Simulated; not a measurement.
Given this structure, coordinates from a relaxation with DFT PBEsol, scalar-relativistic, plane waves, PAW; the starting structure was generated, so it need not be a known form of this composition, written in its standard cell:

```cif
data_structure
_symmetry_space_group_name_H-M 'P6/mmm'
_symmetry_Int_Tables_number 191
_cell_length_a 4.4068
_cell_length_b 4.4068
_cell_length_c 3.5953
_cell_angle_alpha 90.000
_cell_angle_beta 90.000
_cell_angle_gamma 120.000
_cell_volume 60.47
loop_
_atom_site_label
_atom_site_type_symbol
_atom_site_symmetry_multiplicity
_atom_site_Wyckoff_symbol
_atom_site_fract_x
_atom_site_fract_y
_atom_site_fract_z
_atom_site_occupancy
Be1 Be 2 c 0.33333 0.66667 0.00000 1
Be2 Be 3 g 0.50000 0.00000 0.50000 1
Ge1 Ge 1 a 0.00000 0.00000 0.00000 1
```

What does the kinematic electron diffraction pattern along [102] look like at 200 kV (B = 0.5 Å²)?

Answer. The spots form a rectangular net whose two shortest vectors correspond to d = 3.82 Å and 1.88 Å, 90.0° apart. They are 0 -1 0 and -2 1 1. The pattern has symmetry 2mm. Reflections such as 2 -2 -1, 2 0 -1 are allowed by the space group alone, but for these atoms absent or too weak to see.

Strongest reflections with d > 0.80 Å, one of each family (|F|² from tabulated Gaussian fits of the electron scattering factors, times a small damping for the curvature of the Ewald sphere):

```json
{"hkl": "2 -1 -1", "d (Å)": "1.879", "I (strongest = 100)": "100"}
{"hkl": "0 2 0", "d (Å)": "1.908", "I (strongest = 100)": "76"}
{"hkl": "4 -2 -2", "d (Å)": "0.939", "I (strongest = 100)": "19"}
{"hkl": "0 3 0", "d (Å)": "1.272", "I (strongest = 100)": "19"}
{"hkl": "2 1 -1", "d (Å)": "1.339", "I (strongest = 100)": "15"}
{"hkl": "0 4 0", "d (Å)": "0.954", "I (strongest = 100)": "11"}
```

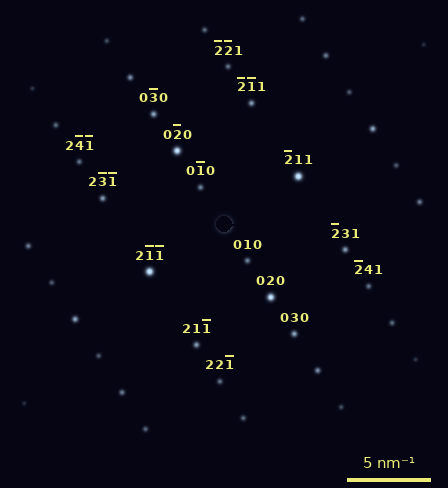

Calculated pattern, seen from the source side with [102] pointing towards the source.

A run of the PBEsol cell relaxation behind this (6 atoms in its input) needed 19 s of wall time on one thread (processor not recorded). The program was a development build.
